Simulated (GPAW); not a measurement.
# Property calculation of HF

The run: property calculation of HF, SMILES F. Method and program: r2SCAN/plane waves, RKS, dispersion D4, scalar-relativistic datasets (GPAW 26.7.0).

The geometry comes from this level: PBE0-D4/def2-TZVP.

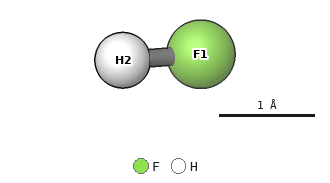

**Figure 1.** The structure as given in the input (ball-and-stick view, seen at a tilt; atoms are numbered from 1 in the order of the input). Bond lengths as drawn: F–H 0.92 Å.

## The input (gs_sp.py)
```python
import numpy as np
from ase.calculators.mixing import SumCalculator
from ase.io import read
from ase.units import Debye
from dftd4.ase import DFTD4
from gpaw import GPAW, PW

# Set up the molecule
system = read("gs.sdf")
system.set_cell([7.0, 7.0, 7.0])
system.center()
system.pbc = True

# DFT calculator
calc = GPAW(mode=PW(400), xc="MGGA_X_R2SCAN+MGGA_C_R2SCAN", maxiter=100, txt="-")
system.calc = SumCalculator([DFTD4(method="r2SCAN"), calc])

energy = system.get_potential_energy()
print(f"Energy: {energy:.5f} eV")
dipole = calc.get_dipole_moment(system) / Debye
print(f"Dipole                  {np.linalg.norm(dipole):.3f} D")
```

## File gs.sdf
```

     RDKit          3D

  2  1  0  0  0  0  0  0  0  0999 V2000
   -0.3900    0.1446   -0.1964 F   0  0  0  0  0  0  0  0  0  0  0  0
    0.3900   -0.1446    0.1964 H   0  0  0  0  0  0  0  0  0  0  0  0
  2  1  1  0
M  END
$$$$
```

Hardware: 1 thread of Intel Xeon (Granite Rapids), 128 GiB of memory available, shared host.

Launch command:
```bash
python3 -u gs_sp.py | tee gs_sp.out
```

## Log
```
__  _  _
 | _ |_)|_||  |
 |__||  | ||/\| - 26.7.0

units:  Angstrom and eV
cores:  1
OpenMP: False

Versions:
  Python: 3.12.14
  ASE:    3.29.0
  Numpy:  2.5.5
  Scipy:  1.18.1
  Libxc:  7.0.0

        _gpaw.cpython-312-x86_64-linux-gnu.so

Input parameters:
  mode=PW(ecut=400.0),
  maxiter=100,
  xc=XC(name='MGGA_X_R2SCAN+MGGA_C_R2SCAN')

Diagonalizing LCAO Hamiltonian
Converting LCAO to pw mode
     .----------------.
    /|                |
   / |                |
  /  |                |
 *   |                |
 |   |                |
 |   |      H         |
 |   |     F          |
 |   |                |
 |   .----------------.
 |  /                /
 | /                /
 |/                /
 *----------------*

Atoms  # Å, Bohr magnetons
|   | symbol |        x |        y |        z |    initial magnetic moments |
|---|--------|----------|----------|----------|-----------------------------|
| 0 |      F | 3.110000 | 3.644600 | 3.303600 | ( 0.0000,  0.0000,  0.0000) |
| 1 |      H | 3.890000 | 3.355400 | 3.696400 | ( 0.0000,  0.0000,  0.0000) |

Unit cell  # Å
| periodic |        x |        y |        z |  lengths |    angles |
|----------|----------|----------|----------|----------|-----------|
|      yes | 7.000000 | 0.000000 | 0.000000 | 7.000000 | 90.000000 |
|      yes | 0.000000 | 7.000000 | 0.000000 | 7.000000 | 90.000000 |
|      yes | 0.000000 | 0.000000 | 7.000000 | 7.000000 | 90.000000 |

Number of symmetries: 1
Symmetry operations  # r_c * U_cc + t_c -> r_c
|   | kind |            matrix            |
|---|------|------------------------------|
| 0 |  E   |  1, 0, 0,  0, 1, 0,  0, 0, 1 |

BZ-sampling:
  Number of BZ points: 1
  Number of IBZ points: 1

  Monkhorst-Pack size: [1, 1, 1]
  Monkhorst-Pack shift: [0, 0, 0]

K-points  # in reciprocal-cell coordinates
|   |                                coordinates |     weight |
|---|--------------------------------------------|------------|
| 0 | (  0.00000000,   0.00000000,   0.00000000) | 1.00000000 |

Plane wave coefficients: 3118
Cutoff: 400.0 eV

Spin-components: 1 (collinear spins)
Bands:           5
Projectors:      8
Spin-degeneracy: 2
Datatype:        float64

  Storage: CPU
  Wave functions: 249_440 bytes (249_440 per core)
  Projectors: 947_872 bytes (947_872 per core)

Parallelization:
  kpt:    1
  domain: 1
  band:   1

Density:
  Valence electrons: 8.0
  Components: 1
  Grid points: [35 35 35]
  Charge: 0.0  # |e|

Potential:
  Grid points: [35 35 35]

species:
  F:
    name:    Fluorine
    Z:       9.0
    valence: 7
    core:    2
    charge:  0.0  # [|e|]
    file:    F.PBE.gz
    compensation charges:
      type: gauss
      rc: 0.20  # [Å]
      lmax: 2
    cutoffs:
      filter: 1.14  # [Å]
      core: 0.74  # [Å]
    projectors
    | kind |    occ | energy [eV] | rcut [Å] |
    |------|--------|-------------|----------|
    |   2s |  2.000 |     -29.898 |    0.635 |
    |   2p |  5.000 |     -11.110 |    0.635 |
    |    s |        |      -2.687 |    0.635 |
    |    p |        |      16.102 |    0.635 |
    |    d |        |       0.000 |    0.635 |

    Using partial waves for F as LCAO basis

  H:
    name:    Hydrogen
    Z:       1.0
    valence: 1
    core:    0
    charge:  0.0  # [|e|]
    file:    H.PBE.gz
    compensation charges:
      type: gauss
      rc: 0.15  # [Å]
      lmax: 2
    cutoffs:
      filter: 0.85  # [Å]
      core: 0.53  # [Å]
    projectors
    | kind |    occ | energy [eV] | rcut [Å] |
    |------|--------|-------------|----------|
    |   1s |  1.000 |      -6.494 |    0.476 |
    |    s |        |      20.717 |    0.476 |
    |    p |        |       0.000 |    0.476 |

    Using partial waves for H as LCAO basis

Reference energy: -2726.570947  # eV

eigensolver:
  PPCG
  Converge bands: occupied
  niter=2

density mixing:
  MSR1-Mixer
  Pratt-step length: 0.05
  Maximum mixing coefficient: 0.75
  Old densities: 10
  SVD Regularization: 0.005
  Good broyden scale: 1.0
  Trust region scale: 1.0
  Backstep threshold: 4.0
  History deletion threshold: 6.0
  Fourier metric: weight=20.0, sigma=0.015

occupation numbers:
  Fermi-Dirac:
    width: 0.1000  # eV

poisson solver:
  ecut: 3200.0  # eV

xc functional:
  name: MGGA_X_R2SCAN+MGGA_C_R2SCAN with 2 nearest neighbor stencil

Initialization done in: 0.806 s

convergence criteria:
- Maximum [total energy] change in last 3 cyles: 0.0005 eV / valence electron
- Maximum integral of absolute [dens]ity change: 0.0001 electrons / valence electron
- Maximum integral of absolute [eigenst]ate change: 4e-08 eV^2 / valence electron
maximum number of iterations: 100

SCF iterations
|iter     |     time |      energy | eigst |  dens |
|---------|----------|-------------|-------|-------|
|iter:   1| 00:00:01 |  -12.536168 | +0.01 |       |
|iter:   2| 00:00:01 |   -8.592469 | -1.83 | -0.92 |
|iter:   3| 00:00:02 |   -8.625603 | +0.11 | -0.95 |
|iter:   4| 00:00:02 |   -8.124203 | -0.47 | -0.99 |
|iter:   5| 00:00:02 |   -8.162564 | -2.27 | -1.54 |
|iter:   6| 00:00:02 |   -8.163640 | -3.93 | -2.42 |
|iter:   7| 00:00:03 |   -8.163889c| -4.73 | -2.82 |
|iter:   8| 00:00:03 |   -8.163892c| -6.06 | -3.64 |
|iter:   9| 00:00:03 |   -8.163892c| -7.02 | -4.28c|
|iter:  10| 00:00:04 |   -8.163892c| -7.71c| -4.87c|

Converged in 10 steps
SCF loop duration: 2.600 s (0.260 s/step)
Energy contributions relative to reference atoms: (reference = -2726.570947)

Energy contributions:
  Kinetic:           3.164114
  Coulomb:          -2.857203
  Zero:              0.210683
  External:          0.000000
  Xc:               -8.681486
  Entropy:          -0.000000
  Spinorbit:         0.000000
  ----------------------------
  Free energy:      -8.163892
  Extrapolated:     -8.163892

dipole moment: (0.317988, -0.117500, 0.159965)  # |e|*Ang

Fermi level: -5.072
Eigenvalues  # (at kpt = [0.000, 0.000, 0.000])
| band index |      eig [eV] | occ [0-2] |
|------------|---------------|-----------|
|          0 |       -31.632 |     2.000 |
|          1 |       -13.722 |     2.000 |
|          2 |        -9.863 |     2.000 |
|          3 |        -9.860 |     2.000 |
|          4 |        -0.422 |     0.000 |

Gap: 9.438 eV
Transition (v -> c):
  (s=0, k=0, n=3, [0.00, 0.00, 0.00]) -> (s=0, k=0, n=4, [0.00, 0.00, 0.00])
No difference between direct/indirect transitions
Energy: -8.16476 eV
Dipole                  1.800 D
```

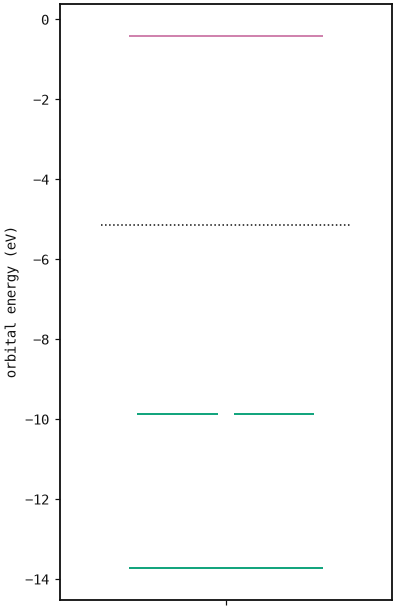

**Figure 2.** Orbital energies near the frontier; the dotted line parts filled from empty levels, and levels within 0.02 eV of each other stand side by side. Highest filled −9.86 eV, lowest empty −0.42 eV, 9.44 eV apart.

## Key numbers

- outcome: converged
- energy relative to the program's reference atoms: −8.1648 eV
- dispersion energy: −0.000032 hartree
- HOMO: −9.86 eV
- LUMO: −0.42 eV
- dipole moment: 1.80 D
- wall time: 3.9 s
- peak memory: 0.2 GiB
